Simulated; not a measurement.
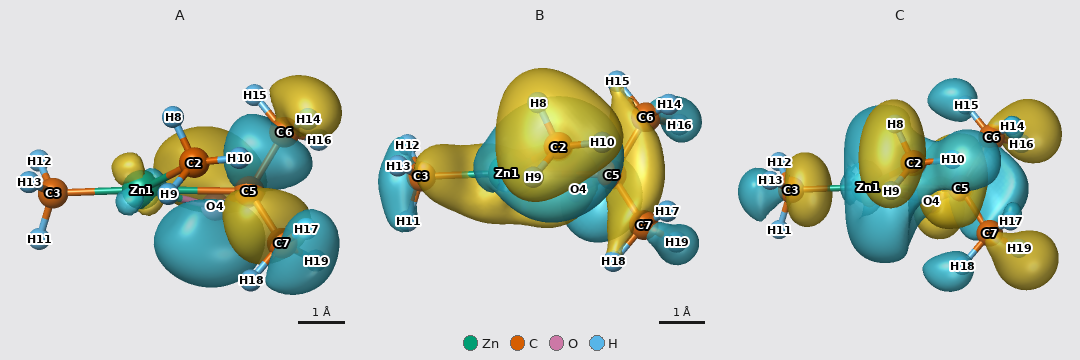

Figure. C₅H₁₂OZn. Three frontier orbitals at ±0.06 Å⁻³ᐟ² (yellow and cyan are the two phases), in no order.

A transition-state structure; geometry: PBE0-D4/def2-TZVP.

All numbers below come from an electronic-structure code, RKS PBE0-D4/def2-TZVPP.

The calculation's input:

```
crystal:
  periodic: [false, false, false]
  atoms:
    - {symbol: Zn, position_ang: [-0.926753, 0.293540, -1.033018]}
    - {symbol: C, position_ang: [-0.301442, -1.335399, 0.231798]}
    - {symbol: C, position_ang: [-2.285946, 0.341419, -2.425548]}
    - {symbol: O, position_ang: [0.349469, 1.505989, -0.209254]}
    - {symbol: C, position_ang: [0.775657, 0.558411, 0.563890]}
    - {symbol: C, position_ang: [0.421354, 0.681495, 2.021940]}
    - {symbol: C, position_ang: [2.151019, 0.025016, 0.261151]}
    - {symbol: H, position_ang: [-1.312793, -1.492120, 0.628315]}
    - {symbol: H, position_ang: [-0.156811, -1.989501, -0.638361]}
    - {symbol: H, position_ang: [0.388541, -1.685260, 0.993406]}
    - {symbol: H, position_ang: [-1.854573, 0.697286, -3.363847]}
    - {symbol: H, position_ang: [-3.091647, 1.024112, -2.145886]}
    - {symbol: H, position_ang: [-2.713790, -0.648917, -2.592781]}
    - {symbol: H, position_ang: [0.701633, -0.192857, 2.608179]}
    - {symbol: H, position_ang: [-0.641129, 0.887537, 2.148109]}
    - {symbol: H, position_ang: [0.974247, 1.548588, 2.401520]}
    - {symbol: H, position_ang: [2.422631, -0.836575, 0.870177]}
    - {symbol: H, position_ang: [2.248456, -0.222842, -0.795530]}
    - {symbol: H, position_ang: [2.851877, 0.840080, 0.475739]}
basis:
  gaussian: {orbitals: def2-TZVPP}
hamiltonian: {xc: pbe0, dispersion: d4}
output: {orbitals: {seedname: orbitals}}
```

Command:

```sh
dft run in.yaml --threads 5 --pin off --events-out ev --progress --plain --max-ram 66560MiB --backend cuda --devices 0, --max-vram 37GiB
```

Which picture is the HOMO−1, the HOMO and the LUMO?

A is the HOMO−1 (−7.47 eV). Its weight (Hirshfeld) is mainly on O4 (about 60 %), C5 (about 10 %), C6 (about 10 %) and C7 (about 10 %). B is the HOMO (−6.67 eV). Its weight (Hirshfeld) is mainly on C2 (about 35 %), O4 (about 20 %), Zn1 (about 15 %) and C5 (about 5 %). C is the LUMO (−0.70 eV). Its weight (Hirshfeld) is mainly on C5 (about 35 %), Zn1 (about 15 %), C2 (about 10 %) and O4 (about 10 %).

What is the HOMO–LUMO gap?

5.97 eV between the orbital energies.

The PBE0-D4/def2-TZVPP run behind this (19 atoms in its input) took 13 s (wall time) on one NVIDIA H100 GPU, with 5 threads of AMD EPYC 7R13. The host and GPU were shared, and the program was a development build.
